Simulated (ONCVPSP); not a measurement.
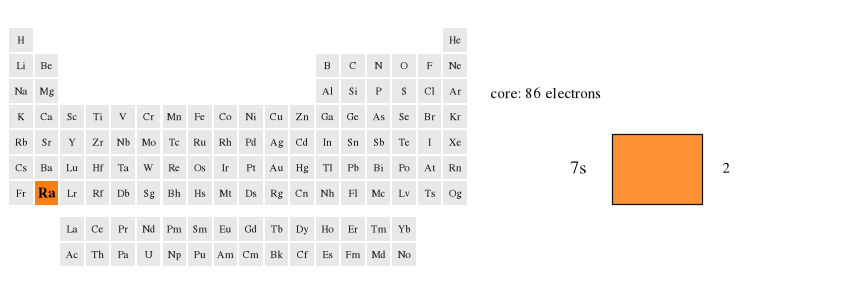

*Left, the place of radium in the periodic table; right, the valence shells of the reference configuration: a box for each of the 2l + 1 orbitals, shaded by the share of the shell that is filled, with the electron count at the right.*

# Pseudopotential generation, with input and output: Ra

System: radium (Ra, Z = 88), core [Rn], reference valence 7s2, valence charge 2.
Method: ONCV potential, PBEsol, fully relativistic, made with ONCVPSP 4.0.1.

## The input
```
# ATOM AND REFERENCE CONFIGURATION
# atsym  z   nc   nv     iexc    psfile
  Ra 88.00   15    1  -116133      upf
#
#   n    l    f
    1    0    2.00
    2    0    2.00
    2    1    6.00
    3    0    2.00
    3    1    6.00
    3    2   10.00
    4    0    2.00
    4    1    6.00
    4    2   10.00
    4    3   14.00
    5    0    2.00
    5    1    6.00
    5    2   10.00
    6    0    2.00
    6    1    6.00
    7    0    2.00
#
# PSEUDOPOTENTIAL AND OPTIMIZATION
# lmax
    2
#
#   l,   rc,      ep,       ncon, nbas, qcut
    0    3.80    0.00    3    8    1.90
    1    4.00    0.12    3    8    2.50
    2    4.15    0.28    3    6    2.30
#
# LOCAL POTENTIAL
# lloc, lpopt,  rc(5),   dvloc0
    4    5    2.95    0.00
#
# VANDERBILT-KLEINMAN-BYLANDER PROJECTORs
# l, nproj, debl
    0    1    1.10
    1    3    3.40
    2    2    1.70
#
# MODEL CORE CHARGE
# icmod, fcfact, rcfact
    3    5.25    1.55
#
# LOG DERIVATIVE ANALYSIS
# epsh1, epsh2, depsh
   -2.00    5.00    0.02
#
# OUTPUT GRID
# rlmax, drl
    6.00    0.01
#
# TEST CONFIGURATIONS
# ncnf
    4
# nvcnf
#   n    l    f
    1
    7    0    1.00
#
    1
    7    0    1.50
#
    2
    7    0    1.00
    7    1    1.00
#
    2
    7    0    0.00
    7    1    2.00
#
```

Run as:
```bash
oncvpspr.x < Ra.dat > Ra.out
```

## Log (extracts)
```
ONCVPSP  (Optimized Norm-Conservinng Vanderbilt PSeudopotential)
relativistic version 4.0.1

#   n    l    f        energy (Ha)
    1    0    2.00    -3.8215282D+03
    2    0    2.00    -7.0156759D+02
    2    1    6.00    -5.6240347D+02    -6.7541021D+02
    3    0    2.00    -1.7397523D+02
    3    1    6.00    -1.3640740D+02    -1.6213026D+02
    3    2   10.00    -1.1205404D+02    -1.1738685D+02
    4    0    2.00    -4.2655648D+01
    4    1    6.00    -3.0850452D+01    -3.7402492D+01
    4    2   10.00    -2.1190914D+01    -2.2407395D+01
    4    3   14.00    -9.8329939D+00    -1.0135456D+01
    5    0    2.00    -8.8673329D+00
    5    1    6.00    -5.4739560D+00    -6.9145891D+00
    5    2   10.00    -2.4443693D+00    -2.6485753D+00
    6    0    2.00    -1.2788098D+00
    6    1    6.00    -5.5529805D-01    -7.6306333D-01
    7    0    2.00    -1.2150954D-01

Reference configufation results
  iterations    23
  all-electron total energy (Ha)   -2.50439167D+04

Begin loop to  construct optimized pseudo wave functions
and semi-local pseudopoentials for all angular momenta

Calculating optimized projector #   1

 for l=   0

    Fraction of norm inside rc  0.302703
    Optimizing pswf for qcut=   1.90 a_B^-1,  ecut=   1.80 Ha
    Residual kinetic energy error=  5.10D-05 Ha
 ERROR pspot:  first pseudo wave function has node,          program will stop
 ERROR pspot: try changing psp parameters for this l
```

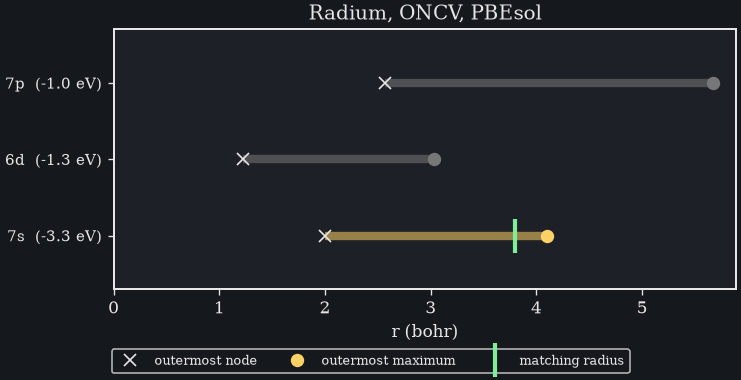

*Outer shells of the all-electron reference atom: each bar runs from the outermost node (or the nucleus) to the outermost maximum of u(r); the tick is the radius chosen for the pseudo-wave. Shells without a tick have no pseudo-wave of their own. Levels, nodes and maxima are from ld1.x, scalar-relativistic.*

- Radii against the shells: 7s: 3.80 bohr, between node and maximum.

## Outcome

```
 quantity                      value
  outcome        ended with an error
 hardware  1 CPU thread, shared host
wall time                     0.51 s
```

## Diagnosis

The generator stopped with the message “ERROR pspot: first pseudo wave function has node, program will stop”. In words: the optimised pseudo-wave of the first projector has a node, so the radial equation cannot be inverted for a potential. It was at work on the s channel when it stopped.
